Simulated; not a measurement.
# Calculations on C₄H₁₄N₂Si

Part 1: Relaxation

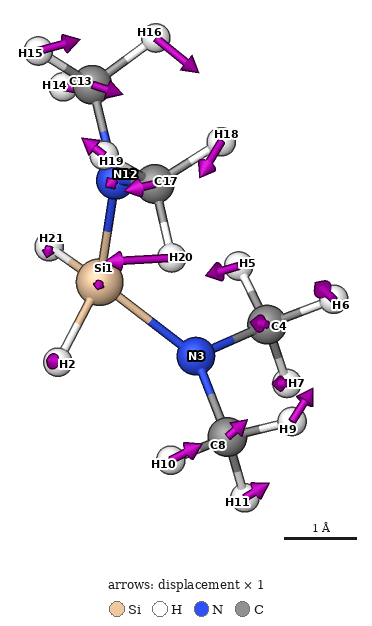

This is a relaxation of C4H14N2Si. The starting structure is drawn; purple arrows show the displacements, at their true length. The two geometries are superimposed by the best rigid fit.

The picture is a ball-and-stick view, seen from a free direction.

The run was meant to prepare an end point of a later path (reaction) calculation, from a guessed geometry; whether the relaxed structure still is that end point isn't judged here.

Method: RKS PBE/6-31G* in the program. (no spin polarisation; force threshold 0.03 eV/Å; at most 50 steps)

Which element moves most?

Hydrogen: up to 1.00 Å, against 0.49 Å for carbon.

Describe the change and its energy.

Over 12 accepted moves (13 points after the start) the energy falls by 4.49 kcal/mol. The largest force component goes from 1.1 to 0.021 eV/Å. The line search rejected the trial step at point 2 of the run, counted from 0. The largest move after the best rigid fit is that of H20, 1.00 Å. Largest moves by element: H 1.00 Å, C 0.49 Å, N 0.20 Å, Si 0.14 Å. Some distances before and after: Si1–H2 1.464 → 1.499 Å, Si1–N3 1.780 → 1.750 Å, Si1–N12 1.739 → 1.750 Å. Among the angles between lasting bonds that change: H2–Si1–N3 89.5° → 104.4°, H2–Si1–N12 114.4° → 104.3°, N3–Si1–H21 109.3° → 104.3°.

Part 2: Relaxation

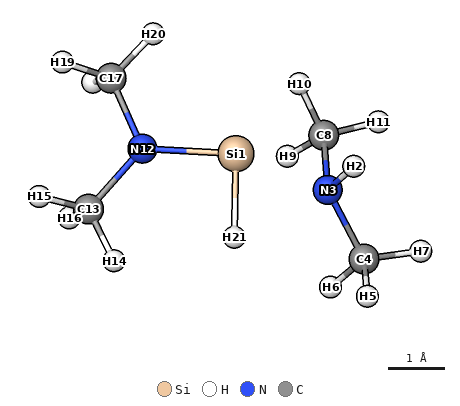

C4H14N2Si, before the relaxation. The picture is a ball-and-stick view, seen at a tilt.

The run was meant to prepare an end point of a later path (reaction) calculation, from a guessed geometry; whether the relaxed structure still is that end point isn't judged here.

Theory: RKS PBE/6-31G* in the program.

Input
```yaml
crystal:
  periodic: [false, false, false]
  atoms:
    - { symbol: Si, position_ang: [-0.646021, 0.86533, 1.026672] }
    - { symbol: H, position_ang: [1.813074, -0.057622, 1.50088] }
    - { symbol: "N", position_ang: [2.148322, -0.121657, 0.516181] }
    - { symbol: C, position_ang: [2.634624, -1.467265, 0.215273] }
    - { symbol: H, position_ang: [1.854675, -2.207539, 0.469133] }
    - { symbol: H, position_ang: [2.838434, -1.548556, -0.868615] }
    - { symbol: H, position_ang: [3.573567, -1.736565, 0.75413] }
    - { symbol: C, position_ang: [3.133819, 0.93122, 0.27565] }
    - { symbol: H, position_ang: [3.351249, 0.989046, -0.806595] }
    - { symbol: H, position_ang: [2.710045, 1.900456, 0.593672] }
    - { symbol: H, position_ang: [4.102364, 0.774079, 0.806655] }
    - { symbol: "N", position_ang: [-1.22501, 1.74656, -0.369885] }
    - { symbol: C, position_ang: [-1.896275, 1.210386, -1.554916] }
    - { symbol: H, position_ang: [-2.078278, 0.132083, -1.428362] }
    - { symbol: H, position_ang: [-2.869808, 1.722619, -1.721976] }
    - { symbol: H, position_ang: [-1.277123, 1.362698, -2.464817] }
    - { symbol: C, position_ang: [-0.972486, 3.186335, -0.478447] }
    - { symbol: H, position_ang: [-0.316206, 3.408852, -1.347626] }
    - { symbol: H, position_ang: [-1.922281, 3.748764, -0.615611] }
    - { symbol: H, position_ang: [-0.475342, 3.55637, 0.437885] }
    - { symbol: H, position_ang: [-1.193342, -0.511895, 0.563819] }
basis:
  gaussian: { orbitals: "6-31G*" }
hamiltonian:
  xc: pbe
relax:
  f_tol: 0.03
  max_steps: 50
output:
  orbitals: {}
```

Launched with:
```bash
dft run input.yaml --threads 4 --pin off --max-ram 5120MiB --backend cpu --events-out ev --progress --plain --runs-dir out
```

Predict the outcome.

The energy falls by 0.388 eV in 21 accepted moves (22 points after the start). The largest force component goes from 0.58 to 0.022 eV/Å. The line search rejected the trial step at point 16 of the run, counted from 0. The forces were under the threshold at step 12 (counted from 0), but the run went on from there. The atom that moves furthest after the best rigid fit is H6 (1.75 Å). By element the largest moves are H 1.75 Å, C 1.05 Å, N 0.60 Å, Si 0.54 Å. Some distances before and after: Si1–N3 3.007 → 2.211 Å, Si1–N12 1.750 → 1.778 Å, N3–C4 1.462 → 1.478 Å, H2–N3 1.042 → 1.029 Å. Among the angles between lasting bonds that change: H2–N3–C4 111.0° → 109.0°.

The structure at the end:

```xyz
21

Si   -0.1867    0.9541    1.3013
H     2.0430   -0.3360    1.7295
N     1.7806    0.0677    0.8196
C     1.7837   -1.0025   -0.1995
H     1.1035   -1.8043    0.1226
H     1.4052   -0.5810   -1.1437
H     2.7975   -1.4159   -0.3706
C     2.7332    1.1503    0.4956
H     2.3906    1.6448   -0.4274
H     2.7206    1.8898    1.3107
H     3.7607    0.7689    0.3442
N    -0.6663    1.5397   -0.3072
C    -1.2128    0.7715   -1.4163
H    -1.3266   -0.2841   -1.1262
H    -2.2108    1.1568   -1.7200
H    -0.5666    0.8206   -2.3226
C    -0.5937    2.9627   -0.6126
H     0.0955    3.1770   -1.4600
H    -1.5887    3.3686   -0.8970
H    -0.2369    3.5186    0.2708
H    -0.7371   -0.4840    1.1118
```

The end point in the same view:

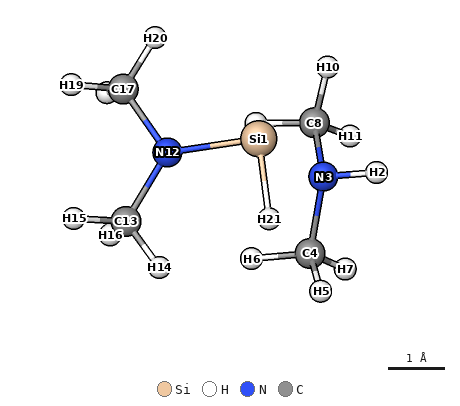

Limits of the set-up: the start holds two separate molecules, 2.7 Å apart at their closest, whose relative position is a soft coordinate and is computed without a dispersion correction.

Part 3: Path

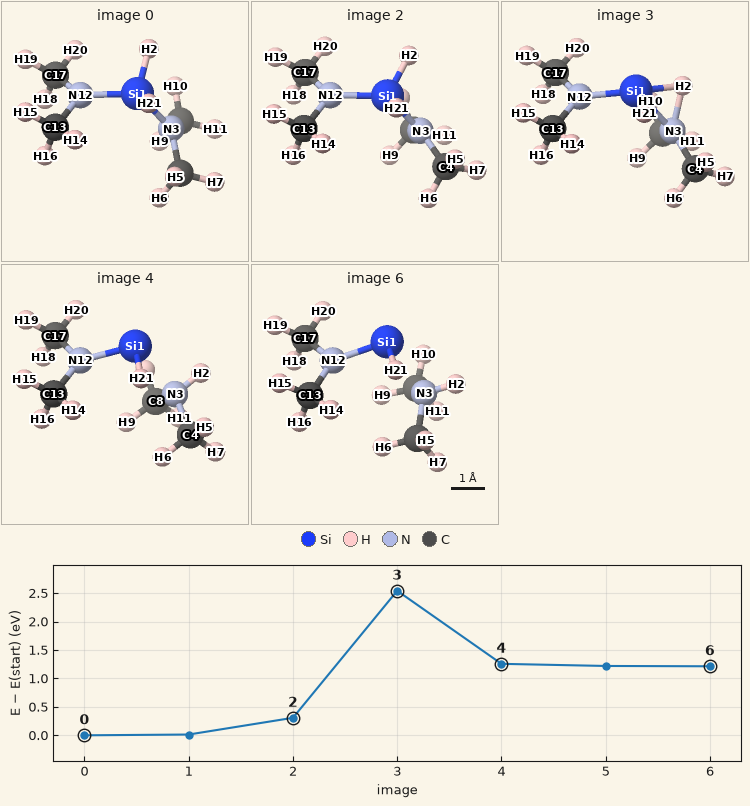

NEB run on C$_{4}$H$_{14}$N$_{2}$Si. Images are numbered from 0 (start) to 6 (end). Style: ball-and-stick. Shown from a free direction.

All numbers below come from RKS PBE/6-31G* in the program. Set-up: 5 movable images; climbing image; force threshold 0.03 eV/Å; iteration limit 60; starting path through a guess of the saddle point.

Read off the barrier and say what moves.

Answer. A hydrogen atom shifts from one atom to another. Breaking: Si1–H2 (1.50 → 1.65 at the top → 2.61 Å). Forming: H2–N3 (2.57 → 1.43 at the top → 1.03 Å). The energy climbs by 2.54 eV to image 3 and then falls by 1.33 eV, so the end point sits at +1.21 eV. The band is converged.

Wall-clock times: PBE/6-31G* relaxation (2 runs, 21 atoms), 29 to 46 s each; PBE/6-31G* vibrational analysis, 2.8 min; PBE/6-31G* path search (21 atoms), 5.5 min. They ran on 4 threads of Arm Neoverse V2. This isn't a like-for-like benchmark. The hosts were shared, so the times are rough. The program was a development build.
